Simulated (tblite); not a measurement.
## Relaxed scan of C5H7BF2Si

C5H7BF2Si, computed with GFN2-xTB relaxed scan under a harmonic restraint, gas phase (tblite 0.8.0).

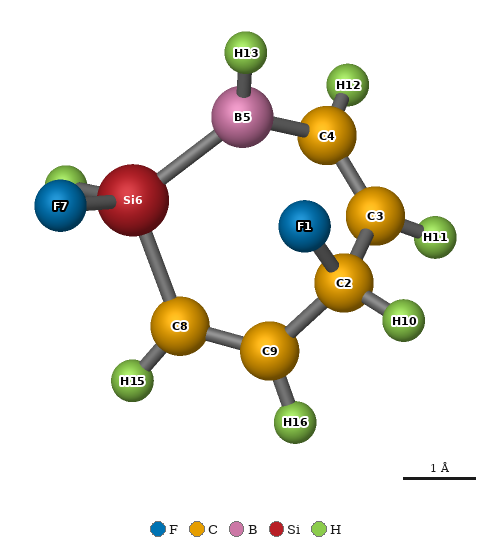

Figure 1. The input geometry (ball-and-stick view, seen on its broad side; atoms are numbered from 1 in the order of the input).

Key numbers

- outcome: converged
- hardware: 1 CPU thread, shared host
- wall time: 3 s
- peak memory: 0.19 GiB

Input file
```
{"job": {"xc": "GFN2-xTB", "basis": "xTB", "coordinate": [["t", [3, 4, 5, 7], 1.0]], "kind": "drive"}, "charge": 0, "multiplicity": 1}
F      0.420349    -0.806408     1.409672
C      0.332975    -1.417583     0.147269
C      1.375861    -0.759654    -0.721941
C      1.680470     0.502744    -0.441666
B      0.943827     1.200181     0.742588
Si    -0.959264     1.533272     0.425298
F     -1.827958     1.797238     1.780394
C     -1.698089    -0.050613    -0.328420
C     -1.048689    -1.204859    -0.411374
H      0.538483    -2.480199     0.316707
H      1.811895    -1.355049    -1.508539
H      2.433864     1.008947    -1.029962
H      1.555015     1.556388     1.674041
H     -1.428573     2.630799    -0.432266
H     -2.688300    -0.005773    -0.764106
H     -1.476699    -2.072747    -0.898944
```

The first line tells a small driver script what to run in tblite; the rest is the geometry in Å.

Launch command:
```bash
OMP_NUM_THREADS=1 python <driver script> task.json out
```

Log
```
point  coordinate     E/eV
  0     30.700     -726.03622
  1     16.300     -726.02229
  2      2.000     -725.99282
  3    -12.300     -725.94360
  4    -26.700     -725.88062
```

Hardware: one thread of AMD EPYC. The machine was shared with other jobs.
